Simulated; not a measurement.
# O on a two-dimensional sheet of GeSe of the puckered type: a line through an energy map, part 2 of 2

One line of a two-coordinate grid on O on a two-dimensional sheet of GeSe of the puckered type (4 atoms of substrate and one adsorbate in a 1 × 1 cell): position of O5 along the first surface vector, from above Se3 is varied, at position of O5 along the second surface vector, from above Se3 = 0.167.

DFT PBE+D3(BJ), scalar-relativistic, plane waves, PAW.

### Step 6. Point (3/6, 1/6) of the map's two axes

The input, input.yaml:

```yaml
crystal:
  lattice:
    - [4.2351072793, 0.0, 0.0]
    - [0.0, 3.9620833977, 0.0]
    - [0.0, 0.0, 19.7028722899]
  atoms:
    - { symbol: Ge, position: [0.0706158829, 0.25, 0.3304911327] }
    - { symbol: Ge, position: [0.5706158829, 0.75, 0.2076472734] }
    - { symbol: Se, position: [0.4893841171, 0.75, 0.3351223209] }
    - { symbol: Se, position: [0.9893841171, 0.25, 0.2030160852] }
    - { symbol: O, position: [0.9893841171, 0.9166666667, 0.4467811678], spin: 2.0 }
basis:
  ecutwfc: 420
kpoints:
  mp_grid: { grid: [6, 7, 1] }
hamiltonian:
  xc: pbe
  pseudopotentials: { kind: paw, paw: { folder: soft_1 } }
  dispersion: d3bj
scf:
  occupations: { method: gaussian, width: 0.05 }
output:
  forces: true
  eigenvalues: true
  populations: true
  write_density: true
  write_potential: true
  elf: true
  volumetric_format: npy
magnetization:
  spin_polarized: true
efield:
  axis: 3
  dipole_correction: true
  ramp_width: 0.04
```

Command:

```
dft run input.yaml --threads 2 --pin off --max-ram 6144MiB --backend cpu --events-out ev --progress --plain --runs-dir out
```

Standard output, cut to the lines that bear on the results:

```text
Warning: RAYON_NUM_THREADS=2 ignored (pool sized by the plan → 2); use --threads N
[...]
Pseudopotentials: kind: paw
Pseudopotential: Ge, paw, valence charge 14, recommended cutoff 420 eV (normal), <dir>
Pseudopotential: Se, paw, valence charge 16, recommended cutoff 420 eV (normal), <dir>
Pseudopotential: O, paw, valence charge 6, recommended cutoff 420 eV (normal), <dir>
Functional definition: PBE
[...]
Crystal: 5 atoms, lattice volume = 330.611 Å³
Basis set: ecut = 420 eV, 6443 PW (Γ), exchange–correlation on 60×54×270 points (8 copies of the dense FFT grid, shifted against one another)
Bands: 41, of which v1, the nominal top of the filled ones, is band 33 counted from 1 (32 counted from 0)
Symmetry: 1 space group operations
k-points: 22 of 42 (time reversal used)
[...]
Starting moments: Σ|m| = 2 μB on 1 of 5 sites
[...]
SCF iter   1: F=—  HF=-20094.363000 eV  |F-HF|=—  |Δ(HF+E_count)|=         —  Δρ=5.99e-2 (↑7.95e-3 ↓5.99e-2)  dr2=4.02e1  dr2_m=2.61e0  M=0.164 μB ∫|m|=0.483 μB  β_m=0.30  ethr=3.10e-3  p=0.000 e·Å  D=5.10e-6 V/Å  ΔV_dip=-0.00 eV  dr2_dipole=9.88e0  V_vac-E_F(+/−)=6.51/6.51 eV  ⟨swp⟩=8.8  [...]
WARN: dispersion: an atom stands within reach of a switch of its C6 between two reference coordination numbers of its element: through that C6 alone, e_disp changes by 0.025 eV or more while the distances to its neighbours run over a stretch of 0.05 Å that contains this geometry (sites [...]
WARN: The output density's exchange-correlation potential varies sharply where the density is thin. Do not read a vacuum level from v_tot or v_xc, or from such a field of the output density. On a cell that repeats whose density bears no net charge and no dipole along the vacuum's axis use [...]
Per-site moments (μB) at R_I (Å): [(0.06310317786370469, 1.0457189376960017), (0.011960909544218343, 1.0457189376960017), (0.07760108511993233, 1.0457189376960017), (0.08323911056891281, 1.0457189376960017), (1.5414907034406446, 1.1000999388765642)]
Free energy (F): -20092.482394 eV
[...]
E sigma→0 (E₀):  -20092.482002 eV
Entropy (-TS):   -0.000785 eV (-0.157 meV/atom)
Fermi energy:    -1.788843 eV
Dipole field:    D = -0.134423 V/Å  (p = -0.245601 e·Å, saw-weighted, corrected)
Work function:   Φ+ = 7.2605 eV   Φ− = 4.6120 eV
Levels:          The Fermi level and band energies are counted from a zero that moves with the ramp; work functions are not
[...]
--- Forces (eV/Å), atoms counted from 1 ---
  atom   1  Ge     0.10713908    -0.24803471     0.98718568
  atom   2  Ge    -0.01259199    -0.01930537    -0.01463292
  atom   3  Se     0.01170270    -0.04171537    -0.03293925
  atom   4  Se    -0.07458205    -0.04466120    -0.10963944
  atom   5  O     -0.03166797     0.35371157    -0.82997099
[...]
--- Band table (eV; the first three rows and the last of 44) ---
[...]
--- Löwdin populations: 5 sites ---
  site symbol       q [e]    m [muB]
     0     Ge     13.6886     0.0736
     1     Ge     13.8467     0.0231
     2     Se     15.9798     0.1048
     3     Se     16.0847     0.1420
     4      O      6.2235     1.6402
  spilling = 0.002679 (of n_electrons = 66.000000)
```

It took 48 s on 2 threads of Intel Xeon 6975P-C (Granite Rapids), shared host; peak memory 0.83 GiB.

From the log: work function 7.26 eV (top face), 4.61 eV (bottom face); gap on the mesh 0.08 eV, too small against the smearing to count; dipole along +c -0.246 e·Å per cell.

Per atom:

```
atom  moment in the atom's sphere (μB)  Löwdin electrons
 Ge1                              0.06             13.69
 Ge2                              0.01             13.85
 Se3                              0.08             15.98
 Se4                              0.08             16.08
  O5                              1.54              6.22
```

The Löwdin counts miss 0.18 of the 66 electrons, which the atomic orbitals do not span, so they are no charges.

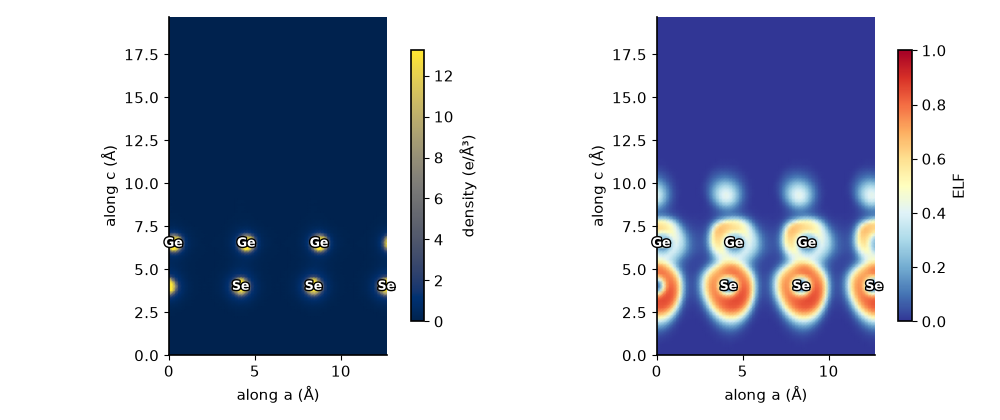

Density (left) and ELF (right) in a lattice plane of the grid's cell (edges 4.24 and 19.70 Å, at 0.250 of the third edge), which holds Ge and Se. Only atoms in the plane are labelled; the density scale stops at 13.23 e/Å³. Both are smooth fields of the valence electrons: close to the nuclei they are not physical.

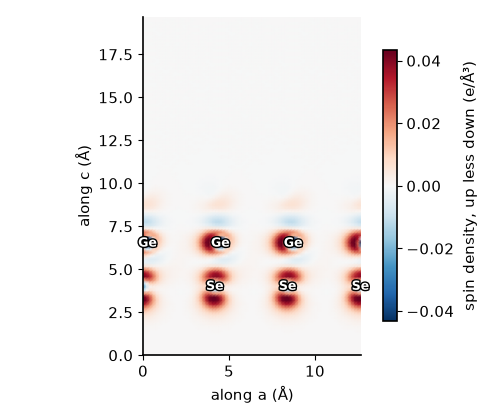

Spin density in a lattice plane of the grid's cell (edges 4.24 and 19.70 Å, at 0.250 of the third edge), which holds Ge and Se.

Maxima of ELF outside the ion cores: 0.93 beside O, off the lines to its neighbours, 0.7 Å from O; 0.85 beside Se, off the lines to its neighbours, 0.9 Å from Se; 0.85 in the shell around Se, 0.9 Å from Se.

### Step 7. Grid point (4/6, 1/6) of the map's two axes

Changes to input.yaml since step 6:

```diff
@@ -10,3 +10,3 @@
     - { symbol: Se, position: [0.9893841171, 0.25, 0.2030160852] }
-    - { symbol: O, position: [0.9893841171, 0.9166666667, 0.4467811678], spin: 2.0 }
+    - { symbol: O, position: [1.1560507838, 0.9166666667, 0.4467811678], spin: 2.0 }
 basis:
@@ -25,6 +25,2 @@
   populations: true
-  write_density: true
-  write_potential: true
-  elf: true
-  volumetric_format: npy
 magnetization:
```

Command:

```
dft run input.yaml --threads 2 --pin off --max-ram 6144MiB --backend cpu --events-out ev --progress --plain --runs-dir out
```

Standard output, cut to the lines that bear on the results:

```text
[...]
at 12 of the mixer's solves, the last at iteration 30, it left a direction of its history that read negative out of its fit and stepped the other way along it
SCF converged after 45 iterations
Magnetization: 1.9963 μB (33.9981 up, 32.0019 down)
Absolute magnetization: 2.0793 μB (∫|ρ↑−ρ↓|, with the PAW one-centre terms)
Spin contamination: 0.0152 ħ² per cell (⟨S²⟩ above its minimum at these occupations)
Per-site moments (μB) at R_I (Å): [(0.04902859685050802, 1.0457189376960017), (0.04407447021922971, 1.0457189376960017), (0.0811248540505502, 1.0457189376960017), (0.07269419037295864, 1.0457189376960017), (1.5218121820298274, 1.1010712201669417)]
Free energy (F): -20092.515444 eV
[...]
E sigma→0 (E₀):  -20092.515294 eV
Entropy (-TS):   -0.000299 eV (-0.060 meV/atom)
Fermi energy:    -1.759917 eV
Dipole field:    D = -0.133095 V/Å  (p = -0.243174 e·Å, saw-weighted, corrected)
Work function:   Φ+ = 7.1796 eV   Φ− = 4.5573 eV
Levels:          The Fermi level and band energies are counted from a zero that moves with the ramp; work functions are not
[...]
--- Forces (eV/Å), atoms counted from 1 ---
  atom   1  Ge     0.20463010    -0.09738598     1.02009909
  atom   2  Ge    -0.01941473     0.01142879    -0.02269855
  atom   3  Se    -0.10863437    -0.13174263     0.19207067
  atom   4  Se    -0.08217532    -0.06448043    -0.23004568
  atom   5  O      0.00558616     0.28217314    -0.95940074
[...]
--- Band table (eV; the first three rows and the last of 44) ---
[...]
--- Löwdin populations: 5 sites ---
  site symbol       q [e]    m [muB]
     0     Ge     13.6990     0.0494
     1     Ge     13.8328     0.1052
     2     Se     15.9503     0.1011
     3     Se     16.0981     0.1213
     4      O      6.2397     1.6137
  spilling = 0.002731 (of n_electrons = 66.000000)
```

Wall time 56 s (2 threads of Intel Xeon 6975P-C (Granite Rapids), shared host); peak memory 0.79 GiB.

Read from this run: work function 7.18 eV (top face), 4.56 eV (bottom face); gap on the mesh 0.12 eV, too small against the smearing to count; dipole along +c -0.243 e·Å per cell.

### Step 8. The run at (5/6, 1/6) of the map's two axes

Changes to input.yaml since step 7:

```diff
@@ -10,3 +10,3 @@
     - { symbol: Se, position: [0.9893841171, 0.25, 0.2030160852] }
-    - { symbol: O, position: [1.1560507838, 0.9166666667, 0.4467811678], spin: 2.0 }
+    - { symbol: O, position: [1.3227174505, 0.9166666667, 0.4467811678], spin: 2.0 }
 basis:
```

Command:

```
dft run input.yaml --threads 2 --pin off --max-ram 6144MiB --backend cpu --events-out ev --progress --plain --runs-dir out
```

Standard output, cut to the lines that bear on the results:

```text
[...]
SCF converged after 25 iterations
an eigenvalue changed by more than its tolerance at an iteration that met the thresholds in force, so the SCF went on 1 time: the last check found none over its tolerance
Magnetization: 1.9997 μB (33.9999 up, 32.0001 down)
Absolute magnetization: 2.0654 μB (∫|ρ↑−ρ↓|, with the PAW one-centre terms)
Spin contamination: 0.0149 ħ² per cell (⟨S²⟩ above its minimum at these occupations)
Per-site moments (μB) at R_I (Å): [(0.01309189021752547, 1.0457189376960017), (0.08733410804290338, 1.0457189376960017), (0.09731243680491775, 0.9912268059507153), (0.0352984296780957, 1.0457189376960017), (1.4435414180420518, 0.9912268059507153)]
Free energy (F): -20092.519909 eV
[...]
E sigma→0 (E₀):  -20092.519894 eV
Entropy (-TS):   -0.000031 eV (-0.006 meV/atom)
Fermi energy:    -1.743601 eV
Dipole field:    D = -0.122485 V/Å  (p = -0.223789 e·Å, saw-weighted, corrected)
Work function:   Φ+ = 7.0967 eV   Φ− = 4.6834 eV
Levels:          The Fermi level and band energies are counted from a zero that moves with the ramp; work functions are not
[...]
--- Forces (eV/Å), atoms counted from 1 ---
  atom   1  Ge     0.07790197    -0.23545400     0.81610382
  atom   2  Ge     0.14547032     0.01074601    -0.15464611
  atom   3  Se    -0.13218919     0.22399094     0.43056047
  atom   4  Se    -0.12396666    -0.02382743    -0.44940572
  atom   5  O      0.03277784     0.02454152    -0.64262251
[...]
--- Band table (eV; the first three rows and the last of 44) ---
[...]
--- Löwdin populations: 5 sites ---
  site symbol       q [e]    m [muB]
     0     Ge     13.7382     0.0091
     1     Ge     13.8299     0.2065
     2     Se     15.8915     0.1365
     3     Se     16.1138     0.0508
     4      O      6.2450     1.5890
  spilling = 0.002753 (of n_electrons = 66.000000)
```

It took 42 s on 2 threads of Intel Xeon 6975P-C (Granite Rapids), shared host; peak memory 0.81 GiB.

Read from this run: gap on the mesh 0.20 eV (a mesh can miss band crossings, so it may be none); dipole along +c -0.224 e·Å per cell.

### Step 9. The line in numbers

This closing draws on all 2 parts.

| position of O5 along the first surface vector, from above Se3 | step | energy (eV) | slope (eV per unit fraction) | band gap on the k-mesh (eV) | magnetic moment (μB per cell) | dipole moment (e·Å) |
| --- | --- | --- | --- | --- | --- | --- |
| 0.000 | 3 | 0.013 | 0.21 | 0.12 | 1.996 | −0.240 |
| 0.167 | 4 | 0.038 | 0.03 | 0.31 | 2.000 | −0.243 |
| 0.333 | 5 | 0.026 | −0.09 | 0.21 | 2.000 | −0.238 |
| 0.500 | 6 | 0.038 | 0.13 | 0.08 | 1.987 | −0.246 |
| 0.667 | 7 | 0.0045 | −0.02 | 0.12 | 1.996 | −0.243 |
| 0.833 | 8 | 0.000 | −0.14 | 0.20 | 2.000 | −0.224 |

Energies count from the lowest point of the line. Slopes come from the forces (and the stress, where the cell changes), not from differences of energies.

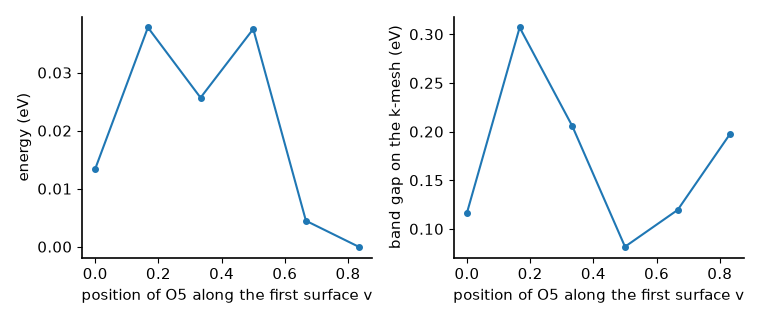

Energy and band gap on the k-mesh along the line.

**Reading.** Along the line the energy is lowest at 0.833. The line crosses 2 dips; the next, at 0.333, lies 0.026 eV higher. The highest point computed, at 0.167, lies 0.038 eV above the lowest. This is one cut through a surface in two coordinates; the map's lowest point lies off it. The host is rigid and the atom is kept to this plane, so wells and barriers of the map are not those of diffusion. The gap on the mesh closes on part of the grid. The log warns that the dispersion term switches its coefficients with the atoms' coordination near these geometries, so kinks or extra dips may come from it and not from the bonding.
